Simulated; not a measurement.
**Molecular dynamics of CH₇B (part 1 of 3)**

The run: molecular dynamics of CH₇B. Method and program: RKS PBE-D4/def2-mTZVP.

It belongs to a series of runs on one base structure; here: dynamics from the highest image of the converged band. Figures and captions count atoms from 1; the log counts them from 0 in places.

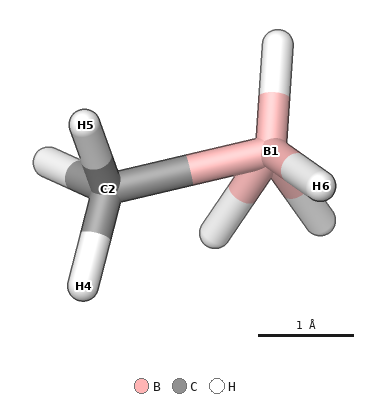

*The starting structure (stick view, seen at a tilt; atoms are numbered from 1 in the order of the input).*

Bond lengths as drawn: B–C 1.76 Å, B–H 1.20 to 1.28 Å and C–H 1.10 Å.

## Input
```yaml
crystal:
  periodic: [false, false, false]
  atoms:
    - { symbol: B, position_ang: [-0.042698, -0.328038, 0.187306] }
    - { symbol: C, position_ang: [-0.007518, -0.004626, 1.921906] }
    - { symbol: H, position_ang: [-0.947446, -0.16055, 2.46614] }
    - { symbol: H, position_ang: [0.826746, -0.426215, 2.497902] }
    - { symbol: H, position_ang: [0.16008, 1.076526, 1.852922] }
    - { symbol: H, position_ang: [1.052342, -0.101643, -0.243648] }
    - { symbol: H, position_ang: [-1.051622, 0.155248, -0.241929] }
    - { symbol: H, position_ang: [-0.196063, -1.58473, 0.024135] }
    - { symbol: H, position_ang: [-0.14412, -1.197973, 1.088168] }
basis:
  gaussian: { orbitals: def2-mTZVP }
hamiltonian:
  xc: pbe
  dispersion: d4
md:
  timestep: 0.5
  n_steps: 200
  ensemble: nve
  temperature: 100.0
  initial_velocities: maxwell_boltzmann
  seed: 4568
```

Run on 1 thread of Arm Neoverse V1, 24 GiB of memory available, shared host.

Launch command:
```bash
dft run input.yaml --threads 1 --pin off --max-ram 2048MiB --backend cpu --events-out ev --progress --plain --runs-dir out
```

## Output
```
Engine: dft, aarch64-unknown-linux-gnu
Functional definition: PBE
  parameter kappa = 0.804
  parameter beta = 0.06672455060314922
  exchange = pbe_x(kappa = kappa, mu = beta*pi^2/3)
  correlation = pbe_c(beta = beta)
666 factors; their error is unknown
mean field evaluation 1: about -1814.3112 eV, gradient 5.8e1 eV
mean field evaluation 2: about -1802.7380 eV, gradient 8.2e1 eV
mean field evaluation 4: about -1822.7905 eV, gradient 4.8e0 eV
mean field evaluation 8: about -1822.8216 eV, gradient 9.3e-2 eV
mean field -1822.82158111 eV, -66.9874575530 hartree, gradient 3.8e-5 eV, S^2 0.000000; 0 other end points of the search recorded, 0 dependent functions left out
the calculation of the forces begins
reference -1822.82162158 eV, -66.9874590401 hartree; 9, 9 occupied and 50, 50 virtual orbitals, 666 factors
md step     0: t =     0.00 fs  T =   100.0 K  F+E_penalty+E_count = -1822.91223413 eV  E_kin = 0.090482 eV  conserved = -1822.82175213 eV  (24 SCF iters)
these checks for a lower state are left out or cut short: starts, cluster_reference, orbital_swaps, neighbouring_geometries, increment
666 factors; their error is unknown
mean field evaluation 16: about -1822.8597 eV, gradient 7.3e-1 eV
mean field -1822.81828193 eV, -66.9873363103 hartree, gradient 2.3e-5 eV, S^2 0.000000; 0 other end points of the search recorded, 0 dependent functions left out
the calculation of the forces begins
reference -1822.81832237 eV, -66.9873377964 hartree; 9, 9 occupied and 50, 50 virtual orbitals, 666 factors
md step     1: t =     0.50 fs  T =    96.4 K  F+E_penalty+E_count = -1822.90895836 eV  E_kin = 0.087253 eV  conserved = -1822.82170511 eV  (28 SCF iters)
[... from here on the SCF iterations and repeated set-up lines of each step are left out, up to the last step ...]
md step     2: t =     1.00 fs  T =    87.0 K  F+E_penalty+E_count = -1822.90028096 eV  E_kin = 0.078715 eV  conserved = -1822.82156553 eV  (28 SCF iters)
md step     3: t =     1.50 fs  T =    74.1 K  F+E_penalty+E_count = -1822.88841913 eV  E_kin = 0.067046 eV  conserved = -1822.82137354 eV  (28 SCF iters)
md step     4: t =     2.00 fs  T =    61.0 K  F+E_penalty+E_count = -1822.87639052 eV  E_kin = 0.055199 eV  conserved = -1822.82119159 eV  (28 SCF iters)
md step     5: t =     2.50 fs  T =    50.8 K  F+E_penalty+E_count = -1822.86704125 eV  E_kin = 0.045960 eV  conserved = -1822.82108157 eV  (28 SCF iters)
md step     6: t =     3.00 fs  T =    45.3 K  F+E_penalty+E_count = -1822.86209250 eV  E_kin = 0.041014 eV  conserved = -1822.82107817 eV  (29 SCF iters)
md step     7: t =     3.50 fs  T =    44.7 K  F+E_penalty+E_count = -1822.86160695 eV  E_kin = 0.040433 eV  conserved = -1822.82117359 eV  (29 SCF iters)
md step     8: t =     4.00 fs  T =    47.3 K  F+E_penalty+E_count = -1822.86410431 eV  E_kin = 0.042781 eV  conserved = -1822.82132307 eV  (29 SCF iters)
md step     9: t =     4.50 fs  T =    50.6 K  F+E_penalty+E_count = -1822.86724427 eV  E_kin = 0.045777 eV  conserved = -1822.82146718 eV  (30 SCF iters)
md step    10: t =     5.00 fs  T =    52.2 K  F+E_penalty+E_count = -1822.86874511 eV  E_kin = 0.047189 eV  conserved = -1822.82155656 eV  (28 SCF iters)
md step    11: t =     5.50 fs  T =    50.4 K  F+E_penalty+E_count = -1822.86716129 eV  E_kin = 0.045594 eV  conserved = -1822.82156692 eV  (28 SCF iters)
md step    12: t =     6.00 fs  T =    45.1 K  F+E_penalty+E_count = -1822.86228018 eV  E_kin = 0.040779 eV  conserved = -1822.82150141 eV  (28 SCF iters)
md step    13: t =     6.50 fs  T =    37.3 K  F+E_penalty+E_count = -1822.85508946 eV  E_kin = 0.033705 eV  conserved = -1822.82138435 eV  (28 SCF iters)
md step    14: t =     7.00 fs  T =    28.9 K  F+E_penalty+E_count = -1822.84740363 eV  E_kin = 0.026152 eV  conserved = -1822.82125168 eV  (28 SCF iters)
md step    15: t =     7.50 fs  T =    22.3 K  F+E_penalty+E_count = -1822.84129824 eV  E_kin = 0.020157 eV  conserved = -1822.82114112 eV  (29 SCF iters)
md step    16: t =     8.00 fs  T =    19.3 K  F+E_penalty+E_count = -1822.83851067 eV  E_kin = 0.017427 eV  conserved = -1822.82108319 eV  (29 SCF iters)
md step    17: t =     8.50 fs  T =    20.8 K  F+E_penalty+E_count = -1822.83995393 eV  E_kin = 0.018860 eV  conserved = -1822.82109401 eV  (43 SCF iters)
md step    18: t =     9.00 fs  T =    26.8 K  F+E_penalty+E_count = -1822.84545964 eV  E_kin = 0.024288 eV  conserved = -1822.82117145 eV  (29 SCF iters)
md step    19: t =     9.50 fs  T =    35.9 K  F+E_penalty+E_count = -1822.85381254 eV  E_kin = 0.032517 eV  conserved = -1822.82129556 eV  (29 SCF iters)
md step    20: t =    10.00 fs  T =    46.0 K  F+E_penalty+E_count = -1822.86306862 eV  E_kin = 0.041635 eV  conserved = -1822.82143338 eV  (29 SCF iters)
md step    21: t =    10.50 fs  T =    54.7 K  F+E_penalty+E_count = -1822.87108009 eV  E_kin = 0.049533 eV  conserved = -1822.82154664 eV  (29 SCF iters)
md step    22: t =    11.00 fs  T =    60.2 K  F+E_penalty+E_count = -1822.87610106 eV  E_kin = 0.054500 eV  conserved = -1822.82160135 eV  (29 SCF iters)
md step    23: t =    11.50 fs  T =    61.6 K  F+E_penalty+E_count = -1822.87731778 eV  E_kin = 0.055739 eV  conserved = -1822.82157835 eV  (29 SCF iters)
md step    24: t =    12.00 fs  T =    59.3 K  F+E_penalty+E_count = -1822.87513806 eV  E_kin = 0.053656 eV  conserved = -1822.82148224 eV  (29 SCF iters)
md step    25: t =    12.50 fs  T =    55.0 K  F+E_penalty+E_count = -1822.87110248 eV  E_kin = 0.049758 eV  conserved = -1822.82134482 eV  (29 SCF iters)
md step    26: t =    13.00 fs  T =    51.0 K  F+E_penalty+E_count = -1822.86737665 eV  E_kin = 0.046159 eV  conserved = -1822.82121733 eV  (29 SCF iters)
md step    27: t =    13.50 fs  T =    49.5 K  F+E_penalty+E_count = -1822.86595279 eV  E_kin = 0.044802 eV  conserved = -1822.82115094 eV  (29 SCF iters)
md step    28: t =    14.00 fs  T =    51.6 K  F+E_penalty+E_count = -1822.86786308 eV  E_kin = 0.046690 eV  conserved = -1822.82117328 eV  (29 SCF iters)
md step    29: t =    14.50 fs  T =    56.9 K  F+E_penalty+E_count = -1822.87275727 eV  E_kin = 0.051482 eV  conserved = -1822.82127479 eV  (29 SCF iters)
md step    30: t =    15.00 fs  T =    63.7 K  F+E_penalty+E_count = -1822.87904848 eV  E_kin = 0.057635 eV  conserved = -1822.82141378 eV  (29 SCF iters)
md step    31: t =    15.50 fs  T =    69.6 K  F+E_penalty+E_count = -1822.88455259 eV  E_kin = 0.063016 eV  conserved = -1822.82153650 eV  (29 SCF iters)
md step    32: t =    16.00 fs  T =    72.6 K  F+E_penalty+E_count = -1822.88732021 eV  E_kin = 0.065720 eV  conserved = -1822.82159977 eV  (29 SCF iters)
md step    33: t =    16.50 fs  T =    71.5 K  F+E_penalty+E_count = -1822.88631688 eV  E_kin = 0.064732 eV  conserved = -1822.82158478 eV  (28 SCF iters)
md step    34: t =    17.00 fs  T =    66.6 K  F+E_penalty+E_count = -1822.88173193 eV  E_kin = 0.060233 eV  conserved = -1822.82149906 eV  (28 SCF iters)
md step    35: t =    17.50 fs  T =    59.1 K  F+E_penalty+E_count = -1822.87487388 eV  E_kin = 0.053504 eV  conserved = -1822.82137012 eV  (28 SCF iters)
md step    36: t =    18.00 fs  T =    51.4 K  F+E_penalty+E_count = -1822.86774551 eV  E_kin = 0.046510 eV  conserved = -1822.82123530 eV  (29 SCF iters)
md step    37: t =    18.50 fs  T =    45.7 K  F+E_penalty+E_count = -1822.86245623 eV  E_kin = 0.041325 eV  conserved = -1822.82113105 eV  (29 SCF iters)
md step    38: t =    19.00 fs  T =    43.7 K  F+E_penalty+E_count = -1822.86064404 eV  E_kin = 0.039560 eV  conserved = -1822.82108355 eV  (29 SCF iters)
md step    39: t =    19.50 fs  T =    46.4 K  F+E_penalty+E_count = -1822.86305758 eV  E_kin = 0.041955 eV  conserved = -1822.82110259 eV  (28 SCF iters)
md step    40: t =    20.00 fs  T =    53.3 K  F+E_penalty+E_count = -1822.86939839 eV  E_kin = 0.048218 eV  conserved = -1822.82117992 eV  (28 SCF iters)
md step    41: t =    20.50 fs  T =    63.2 K  F+E_penalty+E_count = -1822.87845021 eV  E_kin = 0.057158 eV  conserved = -1822.82129233 eV  (28 SCF iters)
md step    42: t =    21.00 fs  T =    74.1 K  F+E_penalty+E_count = -1822.88844978 eV  E_kin = 0.067042 eV  conserved = -1822.82140756 eV  (28 SCF iters)
md step    43: t =    21.50 fs  T =    84.1 K  F+E_penalty+E_count = -1822.89760255 eV  E_kin = 0.076111 eV  conserved = -1822.82149168 eV  (28 SCF iters)
md step    44: t =    22.00 fs  T =    91.8 K  F+E_penalty+E_count = -1822.90462382 eV  E_kin = 0.083107 eV  conserved = -1822.82151703 eV  (28 SCF iters)
md step    45: t =    22.50 fs  T =    96.9 K  F+E_penalty+E_count = -1822.90917392 eV  E_kin = 0.087703 eV  conserved = -1822.82147077 eV  (28 SCF iters)
md step    46: t =    23.00 fs  T =   100.2 K  F+E_penalty+E_count = -1822.91205102 eV  E_kin = 0.090688 eV  conserved = -1822.82136267 eV  (28 SCF iters)
md step    47: t =    23.50 fs  T =   103.7 K  F+E_penalty+E_count = -1822.91502443 eV  E_kin = 0.093796 eV  conserved = -1822.82122793 eV  (28 SCF iters)
md step    48: t =    24.00 fs  T =   109.6 K  F+E_penalty+E_count = -1822.92027796 eV  E_kin = 0.099159 eV  conserved = -1822.82111907 eV  (44 SCF iters)
md step    49: t =    24.50 fs  T =   119.9 K  F+E_penalty+E_count = -1822.92959817 eV  E_kin = 0.108512 eV  conserved = -1822.82108591 eV  (27 SCF iters)
md step    50: t =    25.00 fs  T =   135.3 K  F+E_penalty+E_count = -1822.94361601 eV  E_kin = 0.122464 eV  conserved = -1822.82115151 eV  (26 SCF iters)
md step    51: t =    25.50 fs  T =   154.9 K  F+E_penalty+E_count = -1822.96146266 eV  E_kin = 0.140165 eV  conserved = -1822.82129816 eV  (27 SCF iters)
md step    52: t =    26.00 fs  T =   176.4 K  F+E_penalty+E_count = -1822.98104652 eV  E_kin = 0.159574 eV  conserved = -1822.82147252 eV  (27 SCF iters)
md step    53: t =    26.50 fs  T =   197.0 K  F+E_penalty+E_count = -1822.99986612 eV  E_kin = 0.178258 eV  conserved = -1822.82160848 eV  (28 SCF iters)
md step    54: t =    27.00 fs  T =   214.8 K  F+E_penalty+E_count = -1823.01601364 eV  E_kin = 0.194359 eV  conserved = -1822.82165488 eV  (28 SCF iters, 3 dispersion substeps)
md step    55: t =    27.50 fs  T =   229.2 K  F+E_penalty+E_count = -1823.02894618 eV  E_kin = 0.207350 eV  conserved = -1822.82159592 eV  (28 SCF iters, 3 dispersion substeps)
md step    56: t =    28.00 fs  T =   241.2 K  F+E_penalty+E_count = -1823.03971469 eV  E_kin = 0.218258 eV  conserved = -1822.82145699 eV  (28 SCF iters, 3 dispersion substeps)
md step    57: t =    28.50 fs  T =   253.4 K  F+E_penalty+E_count = -1823.05055569 eV  E_kin = 0.229259 eV  conserved = -1822.82129637 eV  (28 SCF iters, 3 dispersion substeps)
md step    58: t =    29.00 fs  T =   268.3 K  F+E_penalty+E_count = -1823.06398669 eV  E_kin = 0.242804 eV  conserved = -1822.82118256 eV  (28 SCF iters, 3 dispersion substeps)
md step    59: t =    29.50 fs  T =   288.0 K  F+E_penalty+E_count = -1823.08175824 eV  E_kin = 0.260593 eV  conserved = -1822.82116493 eV  (28 SCF iters, 3 dispersion substeps)
md step    60: t =    30.00 fs  T =   312.6 K  F+E_penalty+E_count = -1823.10410714 eV  E_kin = 0.282855 eV  conserved = -1822.82125188 eV  (28 SCF iters, 3 dispersion substeps)
md step    61: t =    30.50 fs  T =   340.6 K  F+E_penalty+E_count = -1823.12963184 eV  E_kin = 0.308221 eV  conserved = -1822.82141096 eV  (28 SCF iters, 3 dispersion substeps)
md step    62: t =    31.00 fs  T =   369.4 K  F+E_penalty+E_count = -1823.15579553 eV  E_kin = 0.334207 eV  conserved = -1822.82158815 eV  (28 SCF iters, 3 dispersion substeps)
md step    63: t =    31.50 fs  T =   395.7 K  F+E_penalty+E_count = -1823.17977980 eV  E_kin = 0.358048 eV  conserved = -1822.82173213 eV  (28 SCF iters, 3 dispersion substeps)
md step    64: t =    32.00 fs  T =   417.3 K  F+E_penalty+E_count = -1823.19937991 eV  E_kin = 0.377571 eV  conserved = -1822.82180914 eV  (28 SCF iters, 3 dispersion substeps)
md step    65: t =    32.50 fs  T =   433.0 K  F+E_penalty+E_count = -1823.21362890 eV  E_kin = 0.391807 eV  conserved = -1822.82182219 eV  (28 SCF iters, 3 dispersion substeps)
md step    66: t =    33.00 fs  T =   442.2 K  F+E_penalty+E_count = -1823.22188520 eV  E_kin = 0.400124 eV  conserved = -1822.82176159 eV  (28 SCF iters, 3 dispersion substeps)
md step    67: t =    33.50 fs  T =   445.4 K  F+E_penalty+E_count = -1823.22468251 eV  E_kin = 0.403043 eV  conserved = -1822.82163908 eV  (28 SCF iters, 3 dispersion substeps)
md step    68: t =    34.00 fs  T =   445.1 K  F+E_penalty+E_count = -1823.22423201 eV  E_kin = 0.402733 eV  conserved = -1822.82149948 eV  (28 SCF iters, 3 dispersion substeps)
md step    69: t =    34.50 fs  T =   443.7 K  F+E_penalty+E_count = -1823.22284535 eV  E_kin = 0.401463 eV  conserved = -1822.82138252 eV  (28 SCF iters, 3 dispersion substeps)
md step    70: t =    35.00 fs  T =   443.2 K  F+E_penalty+E_count = -1823.22238961 eV  E_kin = 0.401058 eV  conserved = -1822.82133141 eV  (28 SCF iters, 3 dispersion substeps)
md step    71: t =    35.50 fs  T =   444.7 K  F+E_penalty+E_count = -1823.22370758 eV  E_kin = 0.402338 eV  conserved = -1822.82136939 eV  (28 SCF iters, 3 dispersion substeps)
md step    72: t =    36.00 fs  T =   447.4 K  F+E_penalty+E_count = -1823.22628653 eV  E_kin = 0.404811 eV  conserved = -1822.82147586 eV  (28 SCF iters, 3 dispersion substeps)
md step    73: t =    36.50 fs  T =   449.8 K  F+E_penalty+E_count = -1823.22858496 eV  E_kin = 0.406999 eV  conserved = -1822.82158582 eV  (28 SCF iters, 3 dispersion substeps)
md step    74: t =    37.00 fs  T =   450.2 K  F+E_penalty+E_count = -1823.22900159 eV  E_kin = 0.407372 eV  conserved = -1822.82162987 eV  (28 SCF iters, 3 dispersion substeps)
md step    75: t =    37.50 fs  T =   447.9 K  F+E_penalty+E_count = -1823.22687466 eV  E_kin = 0.405280 eV  conserved = -1822.82159430 eV  (28 SCF iters, 3 dispersion substeps)
md step    76: t =    38.00 fs  T =   443.3 K  F+E_penalty+E_count = -1823.22265583 eV  E_kin = 0.401114 eV  conserved = -1822.82154150 eV  (27 SCF iters, 3 dispersion substeps)
md step    77: t =    38.50 fs  T =   437.1 K  F+E_penalty+E_count = -1823.21701536 eV  E_kin = 0.395466 eV  conserved = -1822.82154893 eV  (27 SCF iters, 3 dispersion substeps)
md step    78: t =    39.00 fs  T =   429.0 K  F+E_penalty+E_count = -1823.20977110 eV  E_kin = 0.388151 eV  conserved = -1822.82161992 eV  (28 SCF iters, 3 dispersion substeps)
md step    79: t =    39.50 fs  T =   418.0 K  F+E_penalty+E_count = -1823.19987910 eV  E_kin = 0.378206 eV  conserved = -1822.82167359 eV  (28 SCF iters, 3 dispersion substeps)
md step    80: t =    40.00 fs  T =   403.4 K  F+E_penalty+E_count = -1823.18661672 eV  E_kin = 0.364991 eV  conserved = -1822.82162603 eV  (45 SCF iters, 3 dispersion substeps)
md step    81: t =    40.50 fs  T =   386.1 K  F+E_penalty+E_count = -1823.17081253 eV  E_kin = 0.349347 eV  conserved = -1822.82146580 eV  (28 SCF iters, 3 dispersion substeps)
md step    82: t =    41.00 fs  T =   368.9 K  F+E_penalty+E_count = -1823.15501921 eV  E_kin = 0.333764 eV  conserved = -1822.82125528 eV  (28 SCF iters, 3 dispersion substeps)
md step    83: t =    41.50 fs  T =   355.3 K  F+E_penalty+E_count = -1823.14256245 eV  E_kin = 0.321481 eV  conserved = -1822.82108171 eV  (28 SCF iters, 3 dispersion substeps)
md step    84: t =    42.00 fs  T =   348.3 K  F+E_penalty+E_count = -1823.13617997 eV  E_kin = 0.315169 eV  conserved = -1822.82101113 eV  (28 SCF iters, 3 dispersion substeps)
md step    85: t =    42.50 fs  T =   349.1 K  F+E_penalty+E_count = -1823.13698425 eV  E_kin = 0.315914 eV  conserved = -1822.82107004 eV  (28 SCF iters, 3 dispersion substeps)
md step    86: t =    43.00 fs  T =   356.8 K  F+E_penalty+E_count = -1823.14405823 eV  E_kin = 0.322811 eV  conserved = -1822.82124678 eV  (28 SCF iters, 3 dispersion substeps)
md step    87: t =    43.50 fs  T =   368.2 K  F+E_penalty+E_count = -1823.15464609 eV  E_kin = 0.333152 eV  conserved = -1822.82149373 eV  (28 SCF iters, 3 dispersion substeps)
md step    88: t =    44.00 fs  T =   379.3 K  F+E_penalty+E_count = -1823.16490147 eV  E_kin = 0.343176 eV  conserved = -1822.82172575 eV  (28 SCF iters, 3 dispersion substeps)
md step    89: t =    44.50 fs  T =   386.2 K  F+E_penalty+E_count = -1823.17123144 eV  E_kin = 0.349398 eV  conserved = -1822.82183326 eV  (28 SCF iters, 3 dispersion substeps)
md step    90: t =    45.00 fs  T =   387.1 K  F+E_penalty+E_count = -1823.17200393 eV  E_kin = 0.350274 eV  conserved = -1822.82173017 eV  (28 SCF iters, 3 dispersion substeps)
md step    91: t =    45.50 fs  T =   383.9 K  F+E_penalty+E_count = -1823.16882610 eV  E_kin = 0.347397 eV  conserved = -1822.82142932 eV  (28 SCF iters, 3 dispersion substeps)
```

Cost: the PBE-D4/def2-mTZVP dynamics run behind this (9 atoms in its input) took 4.1 min of wall time on one thread of Arm Neoverse V1. The machine was shared with other jobs. The program was a development build.
